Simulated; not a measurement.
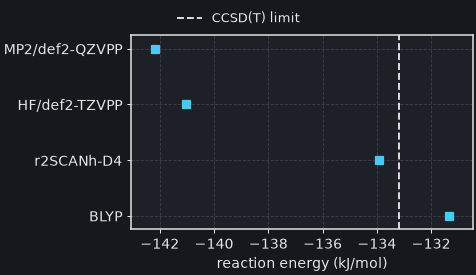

Electronic reaction energy of CH₆B₂O (CBBO) + HCl (Cl) → CH₄BCl (CBCl) + BH₃O (BO) (SMILES in brackets) at several levels (functionals in def2-TZVPP unless a basis is named), isolated molecules at PBE0-D4 triple-zeta geometries, minima by their frequencies, no zero-point or thermal terms. The line is frozen-core CCSD(T) at the basis limit (MP2 extrapolated from triple and quadruple zeta, plus CCSD(T) less MP2 in a smaller set). No dispersion term is added to BLYP. The distance of MP2/def2-QZVPP to the limit includes basis error.

What range do the values span, the line included?

Answer. From −142.2 kJ/mol (MP2/def2-QZVPP) to −131.3 kJ/mol (BLYP).

Which level comes closest to the line (CCSD(T) limit), and which misses most?

Answer. Closest r2SCANh-D4 (−133.9 kJ/mol), against −133.2 kJ/mol; farthest MP2/def2-QZVPP (−142.2 kJ/mol).

Known limits of this run: one conformer of each flexible molecule.
